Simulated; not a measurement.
**Single-point calculation, with input and output: SmS (part 1 of 3)**

System: SmS (Fm-3m, 2 atoms in the cell).
Method: DFT PBE+U, spin-orbit coupling, plane waves, PAW, Ueff = 2 eV on Sm atom 1 f.

The structure was built on a prototype by a generator; it need not be a known phase. The run did not end well. It belongs to a series of runs on one base structure; here: random orbitals: random, high filling.

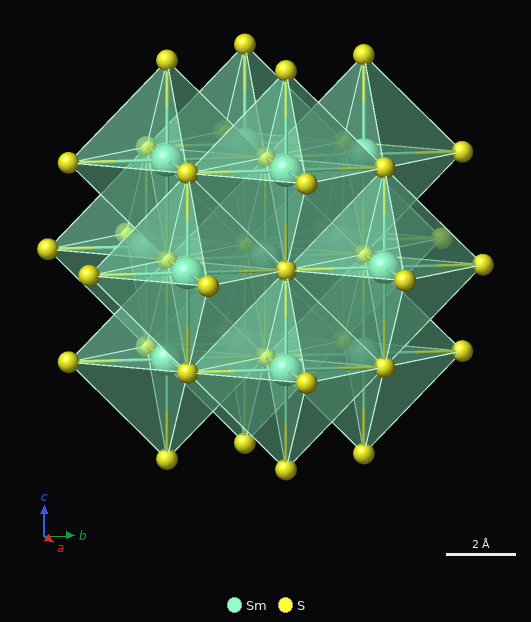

The input geometry (polyhedral view of the cell 4 times as large as that of the calculation, set on its symmetry axes, seen slightly off an axis; polyhedra are completed across the faces of the cell).

The input:
```yaml
crystal:
  lattice:
    - [0.0, 2.94000062, 2.94000062]
    - [2.94000062, 0.0, 2.94000062]
    - [2.94000062, 2.94000062, 0.0]
  atoms:
    - { symbol: Sm, position: [0.5, 0.5, 0.5], spin: 6.0, spin_axis: [0.707107, 0.707107, 0.0] }
    - { symbol: S, position: [0.0, 0.0, 0.0] }
basis:
  ecutwfc: 420
  ecutrho_ratio: 4
kpoints:
  mp_grid: { grid: [6, 6, 6] }
hamiltonian:
  xc: pbe
  hubbard:
    sites:
      - { site: 0, l: f, u_eff: 2.0, starting_ns: [{ occupation_matrix: s0 }] }
    occupation_matrices:
      s0:
        spinor_matrix:
          - [[0.41973, 0.0], [0.02825, 0.08617], [-0.11442, 0.05498], [-0.01242, -0.02967], [0.00645, -0.0455], [0.02484, -0.01593], [-0.03489, 0.02266], [0.28265, -0.28265], [0.08091, 0.04096], [-0.04203, 0.11979], [-0.02976, -0.0122], [-0.02762, -0.03673], [0.0063, -0.02882], [-0.00865, 0.04069]]
          - [[0.02825, -0.08617], [0.38574, 0.0], [-0.02, -0.15163], [0.03863, -0.00308], [0.04968, 0.02446], [0.00891, 0.03441], [-0.01285, -0.04844], [-0.04096, -0.08091], [0.25862, -0.25862], [-0.12137, -0.09308], [0.02514, -0.0295], [0.05242, -0.01783], [0.03063, 0.01803], [-0.04334, -0.02517]]
          - [[-0.11442, -0.05498], [-0.02, 0.15163], [0.28089, 0.0], [0.0028, -0.05418], [0.04304, -0.06446], [0.04939, -0.00607], [-0.06958, 0.00896], [-0.11979, 0.04203], [0.09308, 0.12137], [0.18448, -0.18448], [-0.03633, -0.04029], [-0.01515, -0.07602], [0.03063, -0.03922], [-0.04287, 0.05554]]
          - [[-0.01242, 0.02967], [0.03863, 0.00308], [0.0028, 0.05418], [0.48125, 0.0], [-0.01687, -0.01005], [-0.00218, -0.01242], [0.00318, 0.01749], [0.0122, 0.02976], [0.0295, -0.02514], [0.04029, 0.03633], [0.32616, -0.32616], [-0.01904, 0.00483], [-0.01032, -0.00724], [0.01461, 0.01012]]
          - [[0.00645, 0.0455], [0.04968, -0.02446], [0.04304, 0.06446], [-0.01687, 0.01005], [0.46694, 0.0], [-0.01176, -0.01365], [0.01668, 0.01915], [0.03673, 0.02762], [0.01783, -0.05242], [0.07602, 0.01515], [-0.00483, 0.01904], [0.31603, -0.31603], [-0.01797, -0.00134], [0.02534, 0.00174]]
          - [[0.02484, 0.01593], [0.00891, -0.03441], [0.04939, 0.00607], [-0.00218, 0.01242], [-0.01176, 0.01365], [0.48343, 0.0], [0.01631, -9.0e-05], [0.02882, -0.0063], [-0.01803, -0.03063], [0.03922, -0.03063], [0.00724, 0.01032], [0.00134, 0.01797], [0.3277, -0.3277], [0.01146, -0.0116]]
          - [[-0.03489, -0.02266], [-0.01285, 0.04844], [-0.06958, -0.00896], [0.00318, -0.01749], [0.01668, -0.01915], [0.01631, 9.0e-05], [0.47201, 0.0], [-0.04069, 0.00865], [0.02517, 0.04334], [-0.05554, 0.04287], [-0.01012, -0.01461], [-0.00174, -0.02534], [0.0116, -0.01146], [0.31962, -0.31962]]
          - [[0.28265, 0.28265], [-0.04096, 0.08091], [-0.11979, -0.04203], [0.0122, -0.02976], [0.03673, -0.02762], [0.02882, 0.0063], [-0.04069, -0.00865], [0.41973, 0.0], [0.02825, 0.08617], [-0.11442, 0.05498], [-0.01242, -0.02967], [0.00645, -0.0455], [0.02484, -0.01593], [-0.03489, 0.02266]]
          - [[0.08091, -0.04096], [0.25862, 0.25862], [0.09308, -0.12137], [0.0295, 0.02514], [0.01783, 0.05242], [-0.01803, 0.03063], [0.02517, -0.04334], [0.02825, -0.08617], [0.38574, 0.0], [-0.02, -0.15163], [0.03863, -0.00308], [0.04968, 0.02446], [0.00891, 0.03441], [-0.01285, -0.04844]]
          - [[-0.04203, -0.11979], [-0.12137, 0.09308], [0.18448, 0.18448], [0.04029, -0.03633], [0.07602, -0.01515], [0.03922, 0.03063], [-0.05554, -0.04287], [-0.11442, -0.05498], [-0.02, 0.15163], [0.28089, 0.0], [0.0028, -0.05418], [0.04304, -0.06446], [0.04939, -0.00607], [-0.06958, 0.00896]]
          - [[-0.02976, 0.0122], [0.02514, 0.0295], [-0.03633, 0.04029], [0.32616, 0.32616], [-0.00483, -0.01904], [0.00724, -0.01032], [-0.01012, 0.01461], [-0.01242, 0.02967], [0.03863, 0.00308], [0.0028, 0.05418], [0.48125, 0.0], [-0.01687, -0.01005], [-0.00218, -0.01242], [0.00318, 0.01749]]
          - [[-0.02762, 0.03673], [0.05242, 0.01783], [-0.01515, 0.07602], [-0.01904, -0.00483], [0.31603, 0.31603], [0.00134, -0.01797], [-0.00174, 0.02534], [0.00645, 0.0455], [0.04968, -0.02446], [0.04304, 0.06446], [-0.01687, 0.01005], [0.46694, 0.0], [-0.01176, -0.01365], [0.01668, 0.01915]]
          - [[0.0063, 0.02882], [0.03063, -0.01803], [0.03063, 0.03922], [-0.01032, 0.00724], [-0.01797, 0.00134], [0.3277, 0.3277], [0.0116, 0.01146], [0.02484, 0.01593], [0.00891, -0.03441], [0.04939, 0.00607], [-0.00218, 0.01242], [-0.01176, 0.01365], [0.48343, 0.0], [0.01631, -9.0e-05]]
          - [[-0.00865, -0.04069], [-0.04334, 0.02517], [-0.04287, -0.05554], [0.01461, -0.01012], [0.02534, -0.00174], [0.01146, 0.0116], [0.31962, 0.31962], [-0.03489, -0.02266], [-0.01285, 0.04844], [-0.06958, -0.00896], [0.00318, -0.01749], [0.01668, -0.01915], [0.01631, 9.0e-05], [0.47201, 0.0]]
    ns_hold: { iters: 12 }
scf:
  occupations: { method: gaussian, width: 0.05 }
  lower_state_search: "off"
  max_iter: 150
output:
  forces: true
  stress: true
  eigenvalues: true
  populations: true
  hubbard: { sites: [{ site: 0, l: f }] }
magnetization:
  noncollinear: true
  spin_orbit: true
```

Run on 2 threads of Intel Xeon (Granite Rapids), 16 GiB of memory available, shared host.

Run as:
```bash
dft run input.yaml --threads 2 --pin off --max-ram 3072MiB --backend cpu --events-out ev --progress --plain --runs-dir out
```

Log:
```
Warning: crystal.symmetry: narrowed to the stabiliser of the occupation matrices — unitary ops 4 → 2, anti-unitary 4 → 0; lowered by the specified shell (site 0, l: f); largest admitted image defect 2.2e-16, smallest excluded 2.0e-1 — at a splitting's scale: the group the occupation matrices' own texture admits
Warning: output.stress: scf.convergence.dr2_threshold = 1e-7 eV (the SCF's general default) is looser than the 2e-10 eV advised for a printed stress (1e-10 eV for each atom of the cell: 2). What an SCF threshold leaves in a stress goes as its square root, and in the free energy as the threshold itself, and one threshold admits the most on a small cell: of the crystals measured, under no hybrid functional and no lock of the moments, on runs that ended without the residual-converged pass, on stresses that held no estimate of that error, the worst erred by over 100 MPa in a component at 1e-7 eV an atom and by under 5 at 1e-10. Set scf.convergence.dr2_threshold to 2e-10 eV or tighter. The threshold is an SCF's pass mark: one that does not reach it within its budget of iterations ends unconverged, or closes short of it on a stop that the run arms, and scf.convergence.dr2_threshold's page says what that costs each kind of run
Sm: projections on atomic orbitals take those of the free atom [Kr 4d10] 4f6 5s2 5p6 5d0 6s2, of charge +0.00 (hamiltonian.pseudopotentials.projection_atoms); the dataset's partial waves leave at most 1.0e-3 of an orbital's norm unspanned inside its sphere
S: projections on atomic orbitals take those of the free atom [Ne] 3s2 3p4, of charge +0.00 (hamiltonian.pseudopotentials.projection_atoms); the dataset's partial waves leave at most 1.5e-11 of an orbital's norm unspanned inside its sphere
band count auto-derived: 38, from the close of a first SCF at 30 (N_el = 22.0; filled up to band 22; 30 by the electrons, moments and atoms)
Engine: dft, x86_64-unknown-linux-gnu
Pseudopotentials: kind: paw_fr
Pseudopotential: Sm, paw_fr, valence charge 16, recommended cutoff 420 eV (normal), Sm.paw#standard-fr
Pseudopotential: S, paw_fr, valence charge 6, recommended cutoff 420 eV (normal), S.paw#standard-fr
Functional definition: PBE
  parameter kappa = 0.804
  parameter beta = 0.06672455060314922
  exchange = pbe_x(kappa = kappa, mu = beta*pi^2/3)
  correlation = pbe_c(beta = beta)
Crystal: 2 atoms, lattice volume = 50.824 Å³
Basis set: ecut = 420 eV, 965 PW (Γ), exchange–correlation on 60×60×60 points (8 copies of the dense FFT grid, shifted against one another)
Bands: 30, of which v1, the nominal top of the filled ones, is band 22 counted from 1 (21 counted from 0)
Symmetry: 2 space group operations
k-points: 112 of 216
Projection manifold: j_resolved (fully-relativistic pseudo-atomic orbitals)
Non-local potential: Sm, projectors of the file, l = 0: 3, l = 1: 4, l = 2: 4, l = 3: 6
Non-local potential: S, projectors of the file, l = 0: 2, l = 1: 4, l = 2: 4
PAW form: soft (Blöchl's): semilocal exchange-correlation on the pseudo side does not see the compensation charge
PAW one-centre angular grid: Sm, 590 points (default); XC on 64 Gauss nodes
PAW one-centre angular grid: S, 110 points (default); XC on 64 Gauss nodes
Initial density: superposition of atomic densities (chi_scale 0.1, normalization cell, long waves kept (reshape's long-wave potential 0.00 eV rms))
Starting moments: Σ|m| = 6 μB on 1 of 2 sites
Initial wavefunctions: pseudopotential atomic-orbital guess
Functional: x = pbe(κ = 0.804, μ = 0.2195149727645171), c = pbe(β = 0.06672455060314922)
```

Run time: the run behind this (2 atoms in its input) was stopped at its time limit after 2.4 min of wall time on 2 threads of Intel Xeon 6975P-C (Granite Rapids). The machine was shared, so the time is rough. The program was a development build.
